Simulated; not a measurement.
# How the lattice of SiCl takes up heat

A single layer of SiCl with a hexagonal cell, 4.9 Å from its lowest to its highest nuclei; a = 3.902 Å in the plane. The phonons behind the curve were computed with PBEsol from force constants that density-functional perturbation theory gave on 3 × 3 × 1 wavevectors (a plane-wave cutoff of 420 eV and 9 × 9 × 1 k-points).

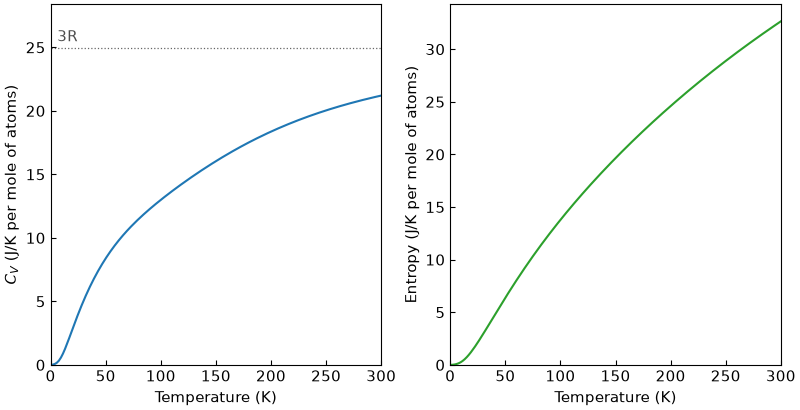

At 300 K the heat capacity is 21.2 J/K per mole of atoms, 85 % of the classical 3R = 24.9. It passes half of the classical value at 93 K. The highest phonon frequency is 581 cm⁻¹, which corresponds to 836 K: far below that temperature the stiffest modes are hardly excited. The vibrational entropy at 300 K is 32.5 J/K per mole of atoms. All of this is harmonic, at constant volume.

Measured cost: 5.7 min on 4 threads of Arm Neoverse V1, shared host (DFPT phonons, PBEsol, SiCl, 4 atoms, k-mesh 9×9×1, cutoff 420 eV, q-mesh 3×3×1).
